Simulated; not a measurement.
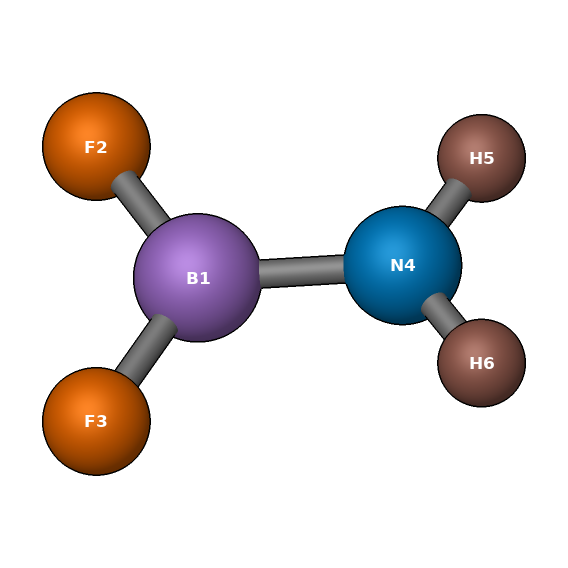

The questions are on Mulliken charges. The geometry was computed by an optimisation with PBE0-D4/def2-TZVP. Level of theory: RKS PBE0-D4/def2-TZVP.

Question: Which atom carries the highest charge (most positive or least negative)?

Answer: B1 (0.53 e).

Question: And the lowest?

Answer: N4 (−0.50 e).

List the Mulliken charges.

| atom | value (e) |
| --- | --- |
| B1 | 0.53 |
| F2 | −0.27 |
| F3 | −0.27 |
| N4 | −0.50 |
| H5 | 0.25 |
| H6 | 0.25 |

Mulliken values depend strongly on the basis set and can even reverse the polarity of a bond.

Cost: the PBE0-D4/def2-TZVP vibrational analysis behind this (6 atoms in its input) took 12 s (wall time) on 4 threads of Arm Neoverse V2. The host was shared, so the time is rough. The program was a development build.
